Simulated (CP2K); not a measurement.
# AlF3 (SMILES [F][Al]([F])[F]): MNDOD

Aim: the vertical electron affinity of AlF3 at MNDOD, from 2 runs. 

Program for the calculation: CP2K 2026.2.

2 further runs of the same task are left out: 2 set aside as unsound or not needed.

## Step 1: Starting point

The species is AlF3 (4 atoms), meant as a singlet with charge 0. SMILES: `[F][Al]([F])[F]`. Geometry: a GFN2-xTB relaxation, a rough one for these elements and not checked as a minimum.

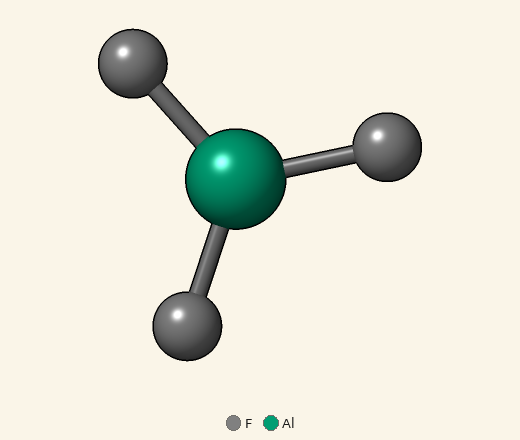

The structure, seen from a chosen angle (fluorine grey, aluminium teal).

## Step 2: The energy at MNDOD

Input file molecule.xyz:

```xyz
4

F      0.853170    -0.739720     1.177410
Al    -0.000070     0.000080     0.000090
F     -1.455060    -0.588140    -0.445350
F      0.601960     1.327780    -0.732160
```

Input file calc.inp:

```
&GLOBAL
  PROJECT calc
  RUN_TYPE ENERGY
  PRINT_LEVEL MEDIUM
&END GLOBAL
&FORCE_EVAL
  METHOD Quickstep
  &DFT
    &QS
      METHOD MNDOD
      EPS_DEFAULT 1.0E-10
      &SE
        &COULOMB
          CUTOFF [angstrom] 50
          RC_RANGE [angstrom] 0
        &END COULOMB
        &EXCHANGE
          CUTOFF [angstrom] 50
          RC_RANGE [angstrom] 0
        &END EXCHANGE
      &END SE
    &END QS
    &POISSON
      PERIODIC NONE
      POISSON_SOLVER ANALYTIC
    &END POISSON
    &SCF
      SCF_GUESS ATOMIC
      EPS_SCF 1.0E-06
      MAX_SCF 150
      ADDED_MOS 4
      &DIAGONALIZATION
        ALGORITHM STANDARD
      &END DIAGONALIZATION
      &MIXING
        METHOD DIRECT_P_MIXING
        ALPHA 0.4
      &END MIXING
    &END SCF
    &PRINT
      &MOMENTS
        PERIODIC F
        REFERENCE COM
        MAX_MOMENT 1
      &END MOMENTS
      &MO ON
        ENERGIES T
        OCCUPATION_NUMBERS T
        NDIGITS 6
        &EACH
          QS_SCF 0
        &END EACH
        ADD_LAST NUMERIC
      &END MO
      &HIRSHFELD OFF
      &END HIRSHFELD
    &END PRINT
  &END DFT
  &SUBSYS
    &CELL
      ABC 18.3 18.1 17.9
      PERIODIC NONE
    &END CELL
    &TOPOLOGY
      COORD_FILE_NAME molecule.xyz
      COORD_FILE_FORMAT XYZ
      &CENTER_COORDINATES
      &END CENTER_COORDINATES
    &END TOPOLOGY
  &END SUBSYS
&END FORCE_EVAL
```

On the command line:

```console
$ OMP_NUM_THREADS=1 cp2k.psmp calc.inp > calc.out
```

Output:

```text
CP2K| version string:                                       CP2K version 2026.2
 CP2K| Input file name                                                  calc.inp

 GLOBAL| Basis set file name                                           BASIS_SET
 GLOBAL| Potential file name                                           POTENTIAL
 GLOBAL| Coordinate file name                                       molecule.xyz
 GLOBAL| Method name                                                        CP2K
 GLOBAL| Project name                                                       calc
 GLOBAL| Run type                                                         ENERGY
 GLOBAL| FFT library                                                       FFTW3
 GLOBAL| Diagonalization library                                       ScaLAPACK
 GLOBAL| Global print level                                               MEDIUM
 GLOBAL| Total number of message passing processes                             1
 GLOBAL| Number of threads for this process                                    1
 GLOBAL| CPU model name                                                  UNKNOWN

 CELL| Volume [angstrom^3]:                                          5929.017000
 CELL| Vector a [angstrom]:      18.300     0.000     0.000   |a| =    18.300000
 CELL| Vector b [angstrom]:       0.000    18.100     0.000   |b| =    18.100000
 CELL| Vector c [angstrom]:       0.000     0.000    17.900   |c| =    17.900000
 CELL| Angle (b,c), alpha [degree]:                                    90.000000
 CELL| Angle (a,c), beta  [degree]:                                    90.000000
 CELL| Angle (a,b), gamma [degree]:                                    90.000000
 CELL| Numerically orthorhombic:                                             YES
 CELL| Periodicity                                                          NONE

 GENERATE|  Preliminary Number of Bonds generated:                             0
 GENERATE|  Achieved consistency in connectivity generation.

                                   2008 - 2015

 SEMIEMPIRICAL|                             Coulomb Integral cutoff/taper values
 SEMIEMPIRICAL| Cutoff [a.u.]                                             94.486
 SEMIEMPIRICAL| Taper  [a.u.]                                             94.486
 SEMIEMPIRICAL| Range  [a.u.]                                              0.000

 SEMIEMPIRICAL|                            Exchange Integral cutoff/taper values
 SEMIEMPIRICAL| Cutoff [a.u.]                                             94.486
 SEMIEMPIRICAL| Taper  [a.u.]                                             94.486
 SEMIEMPIRICAL| Range  [a.u.]                                              0.000

 ATOMIC KIND INFORMATION

  1. Atomic kind: F                                     Number of atoms:       3

     Orbital Basis Set                                           Fluorine_STO-6G

       Number of orbital shell sets:                                           2
       Number of orbital shells:                                               2
       Number of primitive Cartesian functions:                               12
       Number of Cartesian basis functions:                                    4
       Number of spherical basis functions:                                    4
       Norm type:                                                              2

     AE Potential information for                                       Fluorine
       Gaussian exponent of the core charge distribution:               3.858025
       Electronic configuration (s p d ...):                       2   5   0   0

  2. Atomic kind: Al                                    Number of atoms:       1

     Orbital Basis Set                                          Aluminium_STO-6G

       Number of orbital shell sets:                                           3
       Number of orbital shells:                                               3
       Number of primitive Cartesian functions:                               18
       Number of Cartesian basis functions:                                   10
       Number of spherical basis functions:                                    9
       Norm type:                                                              2

     AE Potential information for                                      Aluminium
       Gaussian exponent of the core charge distribution:               1.436369
       Electronic configuration (s p d ...):                       2   1   0   0

 MOLECULE KIND INFORMATION

 All atoms are their own molecule, skipping detailed information

 TOTAL NUMBERS AND MAXIMUM NUMBERS

  Total number of            - Atomic kinds:                                   2
                             - Atoms:                                          4
                             - Shell sets:                                     9
                             - Shells:                                         9
                             - Primitive Cartesian functions:                 54
                             - Cartesian basis functions:                     22
                             - Spherical basis functions:                     21

  Maximum angular momentum of the orbital basis functions:                     2

 MODULE QUICKSTEP: ATOMIC COORDINATES IN ANGSTROM

   Atom Kind Element         X             Y             Z       Z(eff)     Mass
      1    1 F     9     10.304115      8.016250      9.904785   7.0000  18.9984
      2    2 Al   13      9.450875      8.756050      8.727465   3.0000  26.9815
      3    1 F     9      7.995885      8.167830      8.282025   7.0000  18.9984
      4    1 F     9     10.052905     10.083750      7.995215   7.0000  18.9984

 SCF PARAMETERS         Density guess:                                    ATOMIC
                        --------------------------------------------------------
                        max_scf:                                             150
                        max_scf_history:                                       0
                        max_diis:                                              4
                        --------------------------------------------------------
                        eps_scf:                                        1.00E-06
                        eps_scf_history:                                0.00E+00
                        eps_diis:                                       1.00E-01
                        eps_eigval:                                     1.00E-05
                        --------------------------------------------------------
                        level_shift [a.u.]:                             0.000000
                        added MOs                                         4    0
                        --------------------------------------------------------
                        Mixing method:                           DIRECT_P_MIXING
                        --------------------------------------------------------
                        No outer SCF

 PW_GRID| Information for grid number                                          1
 PW_GRID| Cutoff [a.u.]                                                      1.0
 PW_GRID| spherical cutoff:                                                   NO
 PW_GRID|   Bounds   1             -7       7                Points:          15
 PW_GRID|   Bounds   2             -7       7                Points:          15
 PW_GRID|   Bounds   3             -7       7                Points:          15
 PW_GRID| Volume element (a.u.^3)   11.86         Volume (a.u.^3)     40010.9905
 PW_GRID| Grid span                                                    FULLSPACE

 POISSON| Solver                                                        ANALYTIC
 POISSON| Periodicity                                                       NONE

 Extrapolation method: initial_guess

 Number of electrons:                                                         24
 Number of occupied orbitals:                                                 12
 Number of molecular orbitals:                                                16

 Number of orbital functions:                                                 21
 Number of independent orbital functions:                                     21

 SCF WAVEFUNCTION OPTIMIZATION

  Step     Update method      Time    Convergence         Total energy    Change
  ------------------------------------------------------------------------------
     1 P_Mix/Diag. 0.40E+00    0.0     0.56295853       -50.9556249304 -5.10E+01
     2 P_Mix/Diag. 0.40E+00    0.0     0.28323376       -52.3826895423 -1.43E+00
     3 P_Mix/Diag. 0.40E+00    0.0     0.15608346       -53.3126496430 -9.30E-01
     4 P_Mix/Diag. 0.40E+00    0.0     0.10732677       -53.9080714914 -5.95E-01
     5 P_Mix/Diag. 0.40E+00    0.0     0.07291518       -54.2835815094 -3.76E-01
     6 DIIS/Diag.  0.74E-02    0.0     0.06033990       -54.5175552577 -2.34E-01
     7 DIIS/Diag.  0.44E-03    0.0     0.00135827       -54.8873397181 -3.70E-01
     8 DIIS/Diag.  0.44E-03    0.0     0.00357469       -54.8873403758 -6.58E-07
     9 DIIS/Diag.  0.12E-02    0.0     0.00240852       -54.8873273509  1.30E-05
    10 DIIS/Diag.  0.24E-04    0.0     0.00006394       -54.8873428159 -1.55E-05
    11 DIIS/Diag.  0.15E-05    0.0     0.00000404       -54.8873428192 -3.33E-09
    12 DIIS/Diag.  0.17E-06    0.0     0.00000028       -54.8873428193 -1.57E-11

  *** SCF run converged in    12 steps ***

  Core-core repulsion energy [eV]:                           1200.36941899536055
  Core Hamiltonian energy [eV]:                             -2564.56292249404532
  Two-electron integral energy [eV]:                         -258.73410164468271
  Electronic energy [eV]:                                   -2693.92997331638662

  Total energy [eV]:                                        -1493.56055432102607

  Atomic reference energy [eV]:                              1481.41555348542693
  Heat of formation [kcal/mol]:                              -280.07039487771186

 MO| EIGENVALUES AND OCCUPATION NUMBERS
 MO|
 MO|  Index      Eigenvalue [a.u.]        Eigenvalue [eV]             Occupation
 MO|      1              -1.687355             -45.915269               2.000000
 MO|      2              -1.687354             -45.915236               2.000000
 MO|      3              -1.621864             -44.133155               2.000000
 MO|      4              -0.669159             -18.208747               2.000000
 MO|      5              -0.661200             -17.992179               2.000000
 MO|      6              -0.661200             -17.992158               2.000000
 MO|      7              -0.634671             -17.270284               2.000000
 MO|      8              -0.606098             -16.492755               2.000000
 MO|      9              -0.606096             -16.492710               2.000000
 MO|     10              -0.582397             -15.847829               2.000000
 MO|     11              -0.582396             -15.847799               2.000000
 MO|     12              -0.571596             -15.553910               2.000000
 MO|     13               0.004745               0.129105               0.000000
 MO|     14               0.054941               1.495012               0.000000
 MO|     15               0.131729               3.584522               0.000000
 MO|     16               0.131733               3.584648               0.000000
 MO| Sum:                                                              24.000000
 MO| E(Fermi):           -0.571596 a.u.        -15.553910 eV
 MO| Band gap:            0.576340 a.u.         15.683015 eV

 POPULATION ANALYSIS

  # Atom   Element   Kind        Atomic population                    Net charge
       1      F         1                 7.259102                     -0.259102
       3      F         1                 7.259101                     -0.259101
       4      F         1                 7.259103                     -0.259103
       2      Al        2                 2.222695                      0.777305
 # Total charge                          24.000000                      0.000000

 SE_DIPOLE| Dipole type                                             non-periodic
 SE_DIPOLE| Moment [a.u.]           0.00026237      -0.00029595      -0.00034423
 SE_DIPOLE| Moment [Debye]          0.00066687      -0.00075223      -0.00087493
 SE_DIPOLE| Derivative [a.u.]       0.00000000       0.00000000       0.00000000

 ENERGY| Total FORCE_EVAL ( QS ) energy [hartree]            -54.887342819250570

 MEMORY| Estimated peak process memory [MiB]                                 138

 -------------------------------------------------------------------------------
 ----                             MULTIGRID INFO                            ----
 -------------------------------------------------------------------------------
 total grid count     :           930              cutoff [a.u.]            1.00

 -------------------------------------------------------------------------------
 -                                                                             -
 -                                T I M I N G                                  -
 -                                                                             -
 -------------------------------------------------------------------------------
 SUBROUTINE                       CALLS  ASD         SELF TIME        TOTAL TIME
                                MAXIMUM       AVERAGE  MAXIMUM  AVERAGE  MAXIMUM
 CP2K                                 1  1.0    0.004    0.004    0.038    0.038
 qs_energies                          1  2.0    0.000    0.000    0.025    0.025
 scf_env_do_scf                       1  3.0    0.000    0.000    0.023    0.023
 scf_env_do_scf_inner_loop           12  4.0    0.001    0.001    0.023    0.023
 qs_scf_new_mos                      12  5.0    0.000    0.000    0.016    0.016
 calculate_dm_sparse                 12  6.0    0.000    0.000    0.010    0.010
 cp_dbcsr_plus_fm_fm_t               12  7.0    0.000    0.000    0.009    0.009
 dbcsr_multiply_generic              12  8.0    0.001    0.001    0.007    0.007
 qs_ks_update_qs_env                 12  5.0    0.000    0.000    0.005    0.005
 rebuild_ks_matrix                   12  6.0    0.000    0.000    0.005    0.005
 build_se_fock_matrix                12  7.0    0.000    0.000    0.005    0.005
 qs_init_subsys                       1  2.0    0.001    0.001    0.005    0.005
 make_m2s                            24  9.0    0.000    0.000    0.004    0.004
 build_fock_matrix_coulomb           12  8.0    0.001    0.001    0.003    0.003
 topology_control                     1  2.0    0.000    0.000    0.003    0.003
 -------------------------------------------------------------------------------

 -------------------------------------------------------------------------------
```

Wall time 0.46 s (1 thread of Arm Neoverse N1, shared host); peak memory 0.14 GiB.

[end of part 1 of 2]
